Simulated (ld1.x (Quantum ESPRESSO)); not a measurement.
# Rb: generating and testing an ultrasoft potential

Do these settings give a usable potential? It is generated, then checked for transferability, scattering, ghosts and hardness.

Program: ld1.x (Quantum ESPRESSO) 7.5. Reference atom: PBE, scalar-relativistic, spherical and spin-unpolarised. All values are calculated.

## 1. Settings

The settings as typed:

```json
{
 "element": "rubidium (Rb, Z = 37)",
 "type": "ultrasoft",
 "frozen core": "[Ar] 3d10",
 "valence charge": "9",
 "reference configuration": "4s2 4p6 5s1 5p0",
 "partial waves": "4s (bound): rcut 2.35, rcutus 2.85 bohr; 5s (bound): rcut 2.35, rcutus 2.85 bohr; 4p (bound): rcut 2.50, rcutus 3.25 bohr; 5p (bound, empty): rcut 2.50, rcutus 3.25 bohr; 4d channel at 0.2 Ry: rcut 2.20, rcutus 2.80 bohr; 4d channel at 1.9 Ry: rcut 2.20, rcutus 2.80 bohr",
 "local potential": "all-electron potential smoothed inside 3.25 bohr (lloc = -1)",
 "core correction": "not asked for",
 "augmentation charge": "built from norm-conserving waves at rcut, not smoothed further"
}
```

An earlier all-electron run gives the scale for the radii.

All-electron outer shells of the reference configuration (PBE, scalar-relativistic, ld1.x):

```tsv
shell	level (eV)	outermost node (bohr)	outermost maximum (bohr)
3p	-224.88	0.19	0.44
3d	-103.96	–	0.39
4s	-31.89	0.62	1.25
4p	-15.96	0.64	1.42
5s	-2.23	1.79	4.38
5p	-0.75	2.21	6.21
```

## 2. Generation

Input file Rb.in:

```
 &input
   title='Rb', zed=37., rel=1, dft='PBE', iswitch=3,
   config='[Kr] 4d-2 5s1 5p0',
   nld=3, rlderiv=3.55, eminld=-4.0, emaxld=5.0, deld=0.02
 /
 &inputp
   pseudotype=3, tm=.true., lloc=-1, rcloc=3.25,
   nlcc=.false.,
   file_pseudopw='Rb.UPF', file_wfcaegen='ae.wfc', file_wfcncgen='nc.wfc', file_beta='beta', file_chi='chi', file_wfcusgen='us.wfc'
 /
6
4S  1  0   2.00   0.00  2.35  2.85  0.0
5S  2  0   1.00   0.00  2.35  2.85  0.0
4P  2  1   6.00   0.00  2.50  3.25  0.0
5P  3  1   0.00   0.00  2.50  3.25  0.0
4D  3  2  -2.00   0.20  2.20  2.80  0.0
4D  3  2  -2.00   1.90  2.20  2.80  0.0
 &test
   configts(1)='4s2 4p6 5s1 5p0'
 /
```

Command:

```
$ ld1.x < Rb.in > Rb.out
```

The output, Rb.out (without the banner and most projector matrices):

```text
     Program LD1 v.7.5
     --------------------------- All-electron run ----------------------------

     Rb
     scalar relativistic calculation

     atomic number is 37.00
     dft =PBE   lsd =0 sic =0 latt =0  beta=0.20 tr2=1.0E-14
     Exchange-correlation= PBE
                           (   1   4   3   4   0   0   0)
     mesh =1219 r(mesh) = 100.89517 a.u. xmin = -7.00 dx = 0.01250
     1 Ry =  13.60569312 eV, c = 137.03599908

     n l     nl                  e(Ry)          e(Ha)          e(eV)
     1 0     1S 1( 2.00)     -1104.9653      -552.4827    -15033.8190
     2 0     2S 1( 2.00)      -147.6027       -73.8014     -2008.2376
     2 1     2P 1( 6.00)      -130.8456       -65.4228     -1780.2446
     3 0     3S 1( 2.00)       -21.9027       -10.9513      -298.0010
     3 1     3P 1( 6.00)       -16.5281        -8.2640      -224.8757
     4 0     4S 1( 2.00)        -2.3441        -1.1720       -31.8931
     4 1     4P 1( 6.00)        -1.1733        -0.5867       -15.9639
     3 2     3D 1(10.00)        -7.6412        -3.8206      -103.9637
     5 0     5S 1( 1.00)        -0.1640        -0.0820        -2.2314
     5 1     5P 1( 0.00)        -0.0550        -0.0275        -0.7488

     final scf error:  3.4E-15 reached in  35 iterations

     Etot =   -5962.397269 Ry,   -2981.198635 Ha,  -81122.547526 eV

     Ekin =    6106.474080 Ry,    3053.237040 Ha,   83082.812402 eV
     Encl =  -14369.272565 Ry,   -7184.636283 Ha, -195503.912926 eV
     Eh   =    2501.730071 Ry,    1250.865036 Ha,   34037.771627 eV
     Exc  =    -201.328856 Ry,    -100.664428 Ha,   -2739.218628 eV

     normalization and overlap integrals

     s(1S/1S) =  1.000000  <r> =   0.0403  <r2> =    0.0022  r(max) =   0.0264
     s(2S/2S) =  1.000000  <r> =   0.1778  <r2> =    0.0373  r(max) =   0.1498
     s(2P/2P) =  1.000000  <r> =   0.1551  <r2> =    0.0294  r(max) =   0.1196
     s(3S/3S) =  1.000000  <r> =   0.5106  <r2> =    0.2994  r(max) =   0.4500
     s(3P/3P) =  1.000000  <r> =   0.5188  <r2> =    0.3145  r(max) =   0.4444
     s(4S/4S) =  1.000000  <r> =   1.4556  <r2> =    2.4173  r(max) =   1.2543
     s(4P/4P) =  1.000000  <r> =   1.7265  <r2> =    3.4651  r(max) =   1.4213
     s(3D/3D) =  1.000000  <r> =   0.5253  <r2> =    0.3382  r(max) =   0.3922
     s(5S/5S) =  1.000000  <r> =   5.2464  <r2> =   31.6785  r(max) =   4.3780
     s(5P/5P) =  1.000000  <r> =   7.6044  <r2> =   66.9191  r(max) =   6.2126

     ------------------------ End of All-electron run ------------------------

     --------------------- Generating US pseudopotential ---------------------

      Generating local potential from pseudized AE potential:
      Matching radius rcloc =   3.2500

      Local pseudo, rcloc= 3.284 Estimated cut-off energy=     2.27 Ry

      Wfc   4S  rcut= 2.373  Using Troullier-Martins method
      Wfc-us  4S rcutus= 2.827  Estimated cut-off energy=     7.09 Ry

      Wfc   5S  rcut= 2.373  Using Troullier-Martins method
      Wfc-us  5S rcutus= 2.827  Estimated cut-off energy=    14.55 Ry

      Wfc   4P  rcut= 2.494  Using Troullier-Martins method
      Wfc-us  4P rcutus= 3.284  Estimated cut-off energy=     8.02 Ry

      Wfc   5P  rcut= 2.494  Using Troullier-Martins method
      Wfc-us  5P rcutus= 3.284  Estimated cut-off energy=    15.15 Ry

      Wfc   4D  rcut= 2.201  Using Troullier-Martins method
      Wfc-us  4D rcutus= 2.827  Estimated cut-off energy=    14.06 Ry

      Wfc   4D  rcut= 2.201  Using Troullier-Martins method
      Wfc-us  4D rcutus= 2.827  Estimated cut-off energy=    25.48 Ry

     ------------------- End of pseudopotential generation -------------------

     [... the all-electron block is printed once more ...]


     Computing logarithmic derivative in   3.56210

       Warning: n=1, l=0 expected 0 nodes, found 1
       Setting wfc to zero for this iteration
       (This warning will only be printed once per wavefunction)

       Warning: n=2, l=1 expected 0 nodes, found 1
       Setting wfc to zero for this iteration
       (This warning will only be printed once per wavefunction)

     Computing logarithmic derivative in   3.56210
     Computing the partial wave expansion
     R is outside the sphere for l=    0 j= 0.00
     R is outside the sphere for l=    0 j= 0.00
     R is outside the sphere for l=    1 j= 0.00
     R is outside the sphere for l=    1 j= 0.00
     R is outside the sphere for l=    2 j= 0.00
     R is outside the sphere for l=    2 j= 0.00

     ---------------------- Testing the pseudopotential ----------------------

     Rb
     scalar relativistic calculation

     atomic number is 37.00   valence charge is  9.00
     dft =PBE   lsd =0 sic =0 latt =0  beta=0.20 tr2=1.0E-14
     mesh =1219 r(mesh) = 100.89517 xmin = -7.00 dx = 0.01250

     n l     nl             e AE (Ry)        e PS (Ry)    De AE-PS (Ry)
     1 0     4S   1( 2.00)       -2.34410       -2.42383        0.07973  !
     2 1     4P   1( 6.00)       -1.17332       -1.24729        0.07397  !
     2 0     5S   1( 1.00)       -0.16400       -0.14538       -0.01862  !
     3 1     5P   1( 0.00)       -0.05503       -0.06612        0.01109  !

     eps = 7.7E-15  iter = 13

     Etot =   -5962.397269 Ry,   -2981.198635 Ha,  -81122.547526 eV
     Etotps =   -48.591280 Ry,     -24.295640 Ha,    -661.118049 eV

     Ekin =       6.303571 Ry,       3.151785 Ha,      85.764450 eV
     Encl =     -82.175929 Ry,     -41.087964 Ha,   -1118.060465 eV
     Ehrt =      38.257666 Ry,      19.128833 Ha,     520.522062 eV
     Ecxc =      -7.222666 Ry,      -3.611333 Ha,     -98.269382 eV
     Epseu=      -3.753922 Ry,      -1.876961 Ha,     -51.074714 eV

     ---------------------- End of pseudopotential test ----------------------
```

Wall time 1.6 s (1 thread of Neoverse-V1, shared host). (Generation and the later configuration tests together.)

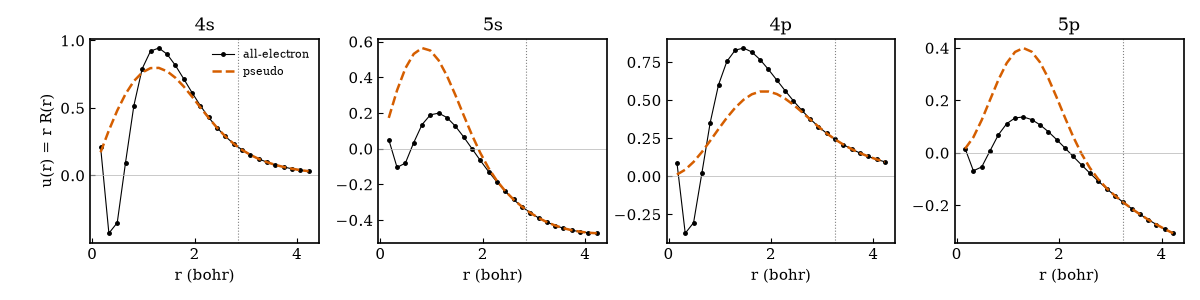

Bound waves of the atom and their pseudo partners (4s, 5s, 4p, 5p), with the matching radii dotted. The curves join 26 sampled radii, too few to resolve the innermost nodes.

## 3. Testing the new file in other configurations

Input file Rb.test.in:

```
 &input
   title='Rb', zed=37., rel=1, dft='PBE', iswitch=2,
   config='[Kr] 4d-2 5s1 5p0'
 /
 &test
   file_pseudo='Rb.UPF', nconf=6,
   configts(1)='4s2 4p6 5s1 5p0',
   configts(2)='4s2 4p6 5s0 5p0',
   configts(3)='4s2 4p6 5s0.5 5p0',
   configts(4)='4s2 4p6 5s0 5p1',
   configts(5)='4s2 4p5 5s1 5p0',
   configts(6)='4s1 4p6 5s1 5p0'
 /
```

Command:

```
$ ld1.x < Rb.test.in > Rb.test.out
```

Rb.test.out, the pseudopotential blocks, each with the warnings that came before it:

```text
     Warning: n=1, l=0 expected 0 nodes, found 1
     Warning: n=2, l=1 expected 0 nodes, found 1
     ---------------------- Testing the pseudopotential ----------------------

     Rb
     scalar relativistic calculation

     atomic number is 37.00   valence charge is  9.00
     dft =PBE   lsd =0 sic =0 latt =0  beta=0.20 tr2=1.0E-14
     mesh =1219 r(mesh) = 100.89517 xmin = -7.00 dx = 0.01250

     n l     nl             e AE (Ry)        e PS (Ry)    De AE-PS (Ry)
     1 0     4S   1( 2.00)       -2.34410       -2.42383        0.07973  !
     2 1     4P   1( 6.00)       -1.17332       -1.24729        0.07397  !
     2 0     5S   1( 1.00)       -0.16400       -0.14538       -0.01862  !
     3 1     5P   1( 0.00)       -0.05503       -0.06612        0.01109  !

     eps = 7.7E-15  iter = 13

     Etot =   -5962.397269 Ry,   -2981.198635 Ha,  -81122.547526 eV
     Etotps =   -48.591280 Ry,     -24.295640 Ha,    -661.118049 eV

     Ekin =       6.303571 Ry,       3.151785 Ha,      85.764450 eV
     Encl =     -82.175929 Ry,     -41.087964 Ha,   -1118.060465 eV
     Ehrt =      38.257666 Ry,      19.128833 Ha,     520.522062 eV
     Ecxc =      -7.222666 Ry,      -3.611333 Ha,     -98.269382 eV
     Epseu=      -3.753922 Ry,      -1.876961 Ha,     -51.074714 eV

     ---------------------- End of pseudopotential test ----------------------

     ---------------------- Testing the pseudopotential ----------------------

     Rb
     [...]
     n l     nl             e AE (Ry)        e PS (Ry)    De AE-PS (Ry)
     1 0     4S   1( 2.00)       -2.76580       -2.77782        0.01202  !
     2 1     4P   1( 6.00)       -1.59127       -1.60014        0.00886  !
     2 0     5S   1( 0.00)       -0.44447       -0.34903       -0.09545  !
     3 1     5P   1( 0.00)       -0.26435       -0.22570       -0.03865  !

     eps = 3.0E-15  iter =  8

     Etot =   -5962.091956 Ry,   -2981.045978 Ha,  -81118.393519 eV
     Etotps =   -48.333512 Ry,     -24.166756 Ha,    -657.610929 eV
     dEtot_ae =       0.305314 Ry
     dEtot_ps =       0.257769 Ry,   Delta E=       0.047545 Ry

     [...]
     ---------------------- End of pseudopotential test ----------------------

     ---------------------- Testing the pseudopotential ----------------------

     Rb
     [...]
     n l     nl             e AE (Ry)        e PS (Ry)    De AE-PS (Ry)
     1 0     4S   1( 2.00)       -2.53975       -2.59005        0.05030  !
     2 1     4P   1( 6.00)       -1.36772       -1.41319        0.04547  !
     2 0     5S   1( 0.50)       -0.30291       -0.25814       -0.04478  !
     3 1     5P   1( 0.00)       -0.16522       -0.16209       -0.00313

     eps = 9.9E-15  iter = 24

     Etot =   -5962.281266 Ry,   -2981.140633 Ha,  -81120.969215 eV
     Etotps =   -48.490496 Ry,     -24.245248 Ha,    -659.746810 eV
     dEtot_ae =       0.116004 Ry
     dEtot_ps =       0.100784 Ry,   Delta E=       0.015220 Ry

     [...]
     ---------------------- End of pseudopotential test ----------------------

     ---------------------- Testing the pseudopotential ----------------------

     Rb
     [...]
     n l     nl             e AE (Ry)        e PS (Ry)    De AE-PS (Ry)
     1 0     4S   1( 2.00)       -2.45002       -2.49040        0.04038  !
     2 1     4P   1( 6.00)       -1.27704       -1.31413        0.03709  !
     2 0     5S   1( 0.00)       -0.21400       -0.17380       -0.04021  !
     3 1     5P   1( 1.00)       -0.09887       -0.09505       -0.00382

     eps = 2.8E-15  iter = 25

     Etot =   -5962.285541 Ry,   -2981.142770 Ha,  -81121.027377 eV
     Etotps =   -48.512559 Ry,     -24.256279 Ha,    -660.046990 eV
     dEtot_ae =       0.111729 Ry
     dEtot_ps =       0.078721 Ry,   Delta E=       0.033007 Ry

     [...]
     ---------------------- End of pseudopotential test ----------------------
```

2 tests gave no usable energy difference (4s2 4p5 5s1 5p0; 4s1 4p6 5s1 5p0); the test run stopped with "negative rho".

Energies count from the reference configuration 4s2 4p6 5s1 5p0; the error is all-electron less pseudo.

```csv
valence configuration,charge,ΔE all-electron (eV),error AE − PS (meV)
4s2 4p6 5s0 5p0,+1,4.154,+647
4s2 4p6 5s0.5 5p0,+0.5,1.578,+207
4s2 4p6 5s0 5p1,0,1.520,+449
```

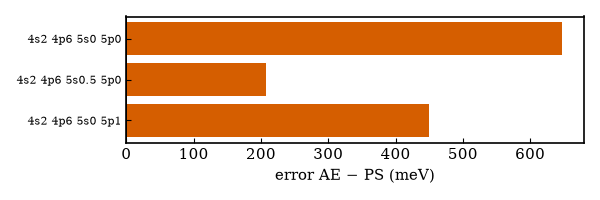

Error of the potential in each test configuration.

## 4. Scattering by logarithmic derivatives

Taken from the files of the generation run. The phase is arctan(r·u′/u) with u = r·R, unwrapped, with energies in Ry. A pole is an energy at which the radial function vanishes at the test radius. The pseudo phase is shifted by a multiple of π to meet the all-electron one at the reference energy. Levels narrower than the energy grid can be missing from the poles. The last column is the largest difference on the grid between −1 and +1 Ry.

| channel | radius (bohr) | reference (Ry) | poles AE | poles PS | window around the reference with phases within 0.05 rad (Ry) | largest difference near zero (rad) |
| --- | --- | --- | --- | --- | --- | --- |
| s | 3.56 | -0.16 | -2.32, 1.49 | -2.40, 3.43, 4.54 | not even at the reference energy | 1.436 |
| p | 3.56 | -0.06 | -1.10, 2.29 | -1.17, 0.64 | not even at the reference energy | 1.221 |
| d | 3.56 | 0.20 | 0.65, 3.84 | 0.59, 2.84 | not even at the reference energy | 0.422 |

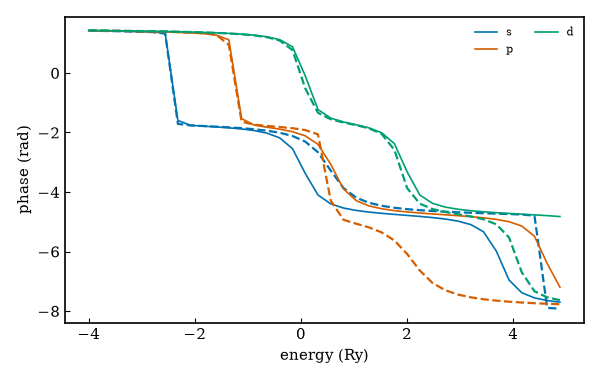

All-electron (solid) and pseudo (dashed) phases against energy.

## 5. Plane-wave convergence, by spherical Bessel functions

This step uses the generator's waves and projectors in a separate script. Basis: spherical Bessel functions vanishing at 20 bohr, q² up to the cutoff; potential fixed at the reference.

Even at 400 Ry an occupied level stays 971 mRy from its reference, so no cutoffs are read; the levels have long settled, so the basis size isn't the cause: the level found isn't the valence state, or the test fails for this file. The ghost test is not conclusive.

## 6. What came out

| quantity | value |
| --- | --- |
| cutoffs | not determined |
| bound ghosts | not determined |
| largest miss of a reference level | 1085 meV (4s) |
| largest test error (AE − PS) | +647 meV, for 4s2 4p6 5s0 5p0 (2 tests unsolved) |
| largest phase difference near zero energy, channels read | 1.436 rad |
| lowest eigenvalue of the overlap (Bessel basis) | 0.037 (s) |

**Reading.** Already in the reference configuration the 4s level is off by 1085 meV. The worst unpolarised test, 4s2 4p6 5s0 5p0, is off by 647 meV on 4.2 eV; by total energies transferability rates as poor. The test run broke off, so later configurations gave nothing; the verdict rests on few tests. Even at 400 Ry an occupied level stays 971 mRy from its reference, so no cutoffs are read; the levels have long settled, so the basis size isn't the cause: the level found isn't the valence state, or the test fails for this file. Ghosts could not be judged. Near zero energy the largest phase difference among the channels read is 1.44 rad, in the s channel. In the p channel the atom's pole at 2.29 Ry sits lower, at 0.64 Ry, in the pseudo curve. All of this concerns the isolated atom, not yet a solid.
